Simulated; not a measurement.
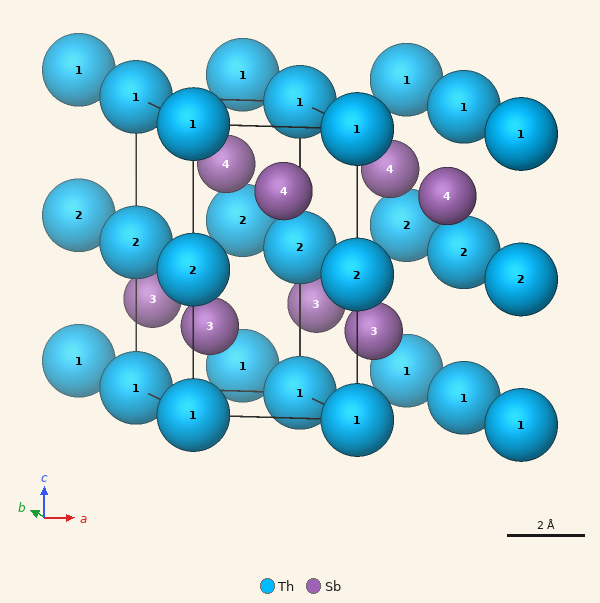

**Figure 1.** The structure (spheres-only view of the cell of the calculation, repeated 2 × 2 × 1, seen slightly off an axis; atoms are numbered from 1 in the order of the input).

Single-point calculation, with input and output: ThSb

ThSb (P6₃/mmc, 4 atoms in the cell), computed with DFT, PBEsol, plane waves, PAW.

The structure was built on a prototype by a generator; it need not be a known phase. The run did not end well. Figures and captions count atoms from 1; the log counts them from 0 in places.

## Input
```yaml
crystal:
  lattice:
    - [4.370507187932, 2.886731613618e-11, 0.0]
    - [-2.185253593991, 3.784970252158, 0.0]
    - [0.0, 0.0, 7.763326675]
  atoms:
    - { symbol: Th, position: [0.0, 0.0, 0.0] }
    - { symbol: Th, position: [0.0, 0.0, 0.5] }
    - { symbol: Sb, position: [0.3333333333333, 0.6666666666667, 0.25] }
    - { symbol: Sb, position: [0.6666666666667, 0.3333333333333, 0.75] }
basis:
  ecutwfc: 420
  ecutrho_ratio: 4
  xc_grid: 2
kpoints:
  mp_grid: { grid: [8, 8, 4] }
hamiltonian:
  xc: pbesol
scf:
  occupations: { method: gaussian, width: 0.05 }
  lower_state_search: full
output:
  forces: true
  stress: true
```

Launched with:
```bash
dft run input.yaml --threads 4 --pin off --max-ram 4096MiB --backend cpu --events-out ev --progress --plain --runs-dir out
```

## Output
```
the run goes by scf.lower_state_search full: where its kind and settings allow, a search for a lower-energy state can add stability tests and further SCF calculations, which can take many times as long as the SCF (see the manual's entry of the key); standard usually adds fewer, off none
Engine: dft, aarch64-unknown-linux-gnu
Pseudopotentials: kind: paw
Pseudopotential: Th, paw, valence charge 12, recommended cutoff 420 eV (normal), Th.paw
Pseudopotential: Sb, paw, valence charge 15, recommended cutoff 420 eV (normal), Sb.paw
Functional definition: PBEsol
  exchange = pbesol_x
  correlation = pbesol_c
Crystal: 4 atoms, lattice volume = 128.423 Å³
Basis set: ecut = 420 eV, 2539 PW (Γ), exchange–correlation on 60×60×108 points (8 copies of the dense FFT grid, shifted against one another)
Bands: 33, of which v1, the nominal top of the filled ones, is band 27 counted from 1 (26 counted from 0)
Symmetry: 24 space group operations
Space group: P63/mmc (ITA 194), of the structure as read, at distance tolerance 5.0e-5 Å
k-points: 30 of 256
Non-local potential: Th, projectors of the file, l = 0: 3, l = 1: 2, l = 2: 2, l = 3: 3
Non-local potential: Sb, projectors of the file, l = 0: 2, l = 1: 2, l = 2: 2, l = 3: 2
PAW form: soft (Blöchl's): semilocal exchange-correlation on the pseudo side does not see the compensation charge
PAW frozen core: Th, regenerated for the run's functional, and the local potential with it (the file was generated under x = pbe(κ = 0.804, μ = 0.2195149727645171), c = pbe(β = 0.06672455060314922))
PAW frozen core: Sb, regenerated for the run's functional, and the local potential with it (the file was generated under x = pbe(κ = 0.804, μ = 0.2195149727645171), c = pbe(β = 0.06672455060314922))
PAW one-centre angular grid: Th, 590 points (default); XC on 64 Gauss nodes
PAW one-centre angular grid: Sb, 590 points (default); XC on 64 Gauss nodes
Initial density: superposition of atomic densities (neutral atoms: chi_scale 0, normalization atom), corrected by the library's trained network
Initial wavefunctions: pseudopotential atomic-orbital guess
Functional: x = pbesol(κ = 0.804, μ = 0.12345679012345678), c = pbesol(β = 0.046)
SCF iter   1: F=—  HF=-38931.539930 eV  |F-HF|=—  |Δ(HF+E_count)|=         —  Δρ=3.11e-3  dr2=1.40e-2  ethr=1.77e-3  ⟨swp⟩=6.4  Hψ=4214  notcnv=0
preconditioner: auto → Resta (q_TF=auto, 2.361 Å⁻¹)  ε∞=9.4  [insulator: Δε(μ)=0.096 eV  Ē_g=4.789 eV  σ=0.050 eV  W_gap=0.61  n_scr=34 (ndim 8)  ℏωp=13.9 eV  f_vac=0.000  D(μ)=1.41/eV (n_scr^D=2)  ε∞_Penn≈9.4]
SCF iter   2: F=—  HF=-38931.534740 eV  |F-HF|=—  |Δ(HF+E_count)|=   5.19e-3  Δρ=1.84e-3  dr2=4.72e-3  ethr=2.60e-5  ⟨swp⟩=2.4  Hψ=2008  notcnv=0  defer=4
SCF iter   3: F=—  HF=-38931.533859 eV  |F-HF|=—  |Δ(HF+E_count)|=   8.81e-4  Δρ=3.62e-4  dr2=1.25e-4  ethr=8.74e-6  ⟨swp⟩=2.1  Hψ=1664  notcnv=0  defer=4
SCF iter   4: F=—  HF=-38931.533815 eV  |F-HF|=—  |Δ(HF+E_count)|=   4.37e-5  Δρ=8.82e-5  dr2=1.50e-5  ethr=2.31e-7  ⟨swp⟩=2.0  Hψ=1730  notcnv=0  defer=4
SCF iter   5: F=—  HF=-38931.533814 eV  |F-HF|=—  |Δ(HF+E_count)|=   7.40e-7  Δρ=4.23e-5  dr2=3.88e-6  ethr=2.78e-8  ⟨swp⟩=2.3  Hψ=1431  notcnv=0  defer=6
SCF iter   6: F=—  HF=-38931.533814 eV  |F-HF|=—  |Δ(HF+E_count)|=   5.72e-7  Δρ=1.28e-5  dr2=3.26e-7  ethr=7.18e-9  ⟨swp⟩=2.0  Hψ=1116  notcnv=0  defer=6
SCF iter   7: F=-38931.533814 eV  HF=-38931.533814 eV  |F-HF|=6.02e-9  |Δ(HF+E_count)|=   4.97e-8  Δρ=2.58e-6  dr2=1.23e-8  ethr=1.85e-10  ⟨swp⟩=12.6  Hψ=5030  notcnv=0
SCF 1 converged in 7 iterations: F = -38931.533814 eV  dr2 = 1.23e-8
  greatest PAW one-centre occupation: 0.996 electrons in one spin orbital (limit 2), on the Sb atom at site 3 (counted from 0), in its partial waves of l = 2
Symmetry: 1 space group operations
k-points: 132 of 256 (time reversal used)
Initial density: read from a saved state, or passed on in memory by an earlier SCF of this step, an earlier step, the calling program or the single point that the run made first
iter 1 solved again at ethr=2.28e-7 eV; its pass at ethr=3.10e-3 eV (dr2=1.23e-4 eV) is discarded
SCF iter   1: F=—  HF=-38931.533809 eV  |F-HF|=—  |Δ(HF+E_count)|=         —  Δρ=2.99e-6  dr2=1.55e-8  ethr=2.28e-7  ⟨swp⟩=4.2  Hψ=32329  notcnv=0
eigensolver tolerance schedule: the retry pair's looser diagonalisation over-reported the residual by 7928.55 of it (diagonalisation noise at 1.40 of the residual, at the tolerance the schedule requests for it); recorded, not acted on — ethr = c·dr2/N_el stays at c = 1.0e-1
preconditioner: auto → Resta (q_TF=auto, 2.361 Å⁻¹)  ε∞=9.4  [insulator: Δε(μ)=0.099 eV  Ē_g=4.795 eV  σ=0.050 eV  W_gap=0.69  n_scr=34 (ndim 8)  ℏωp=13.9 eV  f_vac=0.000  D(μ)=1.55/eV (n_scr^D=2)  ε∞_Penn≈9.4]
SCF iter   2: F=—  HF=-38931.533814 eV  |F-HF|=—  |Δ(HF+E_count)|=   4.76e-6  Δρ=1.31e-6  dr2=4.15e-9  ethr=2.87e-11  ⟨swp⟩=4.5  Hψ=14070  notcnv=0
SCF iter   3: F=-38931.533814 eV  HF=-38931.533814 eV  |F-HF|=1.53e-10  |Δ(HF+E_count)|=  2.84e-10  Δρ=5.71e-7  dr2=8.43e-10  ethr=7.69e-12  ⟨swp⟩=1.0  Hψ=9680  notcnv=0
SCF 2 converged in 3 iterations: F = -38931.533814 eV  dr2 = 8.43e-10
Step cancelled. What follows is not a result of the run: it is the report of the last solve that finished, which converged after 3 SCF iterations.
Free energy (F): -38931.533814 eV
Harris-Foulkes:  -38931.533814 eV  (|F-HF|=1.53e-10)
Internal energy: -38931.531876 eV  (E = F + TS)
E sigma→0 (E₀):  -38931.532845 eV
Entropy (-TS):   -0.001937 eV (-0.484 meV/atom)
Fermi energy:    12.479159 eV
--- Per-component energies (eV) ---
  E_band       = -340.425081
  E_kinetic    = 867.075515
  E_local      = -4062.174786  (includes V_loc(G=0)·N_el)
  E_nonlocal   = 1049.508051
  E_hartree    = 1722.413420
  E_xc         = -1048.015714
  E_vxc        = -550.408337  (∫ρ·V_xc dr)
  E_paw        = -32749.984712  (= ΣΔE_a)
  E_vpaw       = -1089.251242  (= ΣTr[D̂ρ^β])
  E_aug_tail   = -0.000005  (compensation charges beyond the density's cutoff)
  E_ewald      = -4711.292016
  E_core_change = 0.938371  (= ΣΔE_core)
  E_smearing   = -0.001937  (= −TS)
  E_closure    = -0.000000  (closes the sum)
  Σ components = -38931.533814   (vs F -38931.533814, Δ=0.00e0)
End of that report.
Error: SIGTERM received: cancelled by the caller after 7 completed passes of a stability check
```

## What the run reported

| quantity | value |
| --- | --- |
| outcome | stopped at the time limit |
| space group (tolerance 0.01 Å) | P6₃/mmc (194) |
| hardware | 4 threads of Arm Neoverse N1, 16 GiB of memory available, shared host |
| wall time | 66 s (CPU time 4.3 min) |
| peak memory | 0.86 GiB |

Settings chosen away from the usual ones: scf.lower_state_search = "full", basis.xc_grid = 2. The run was cut off by its time limit, so the output is incomplete. Warnings of the run: cancelled by the caller after 7 completed passes of a stability check.
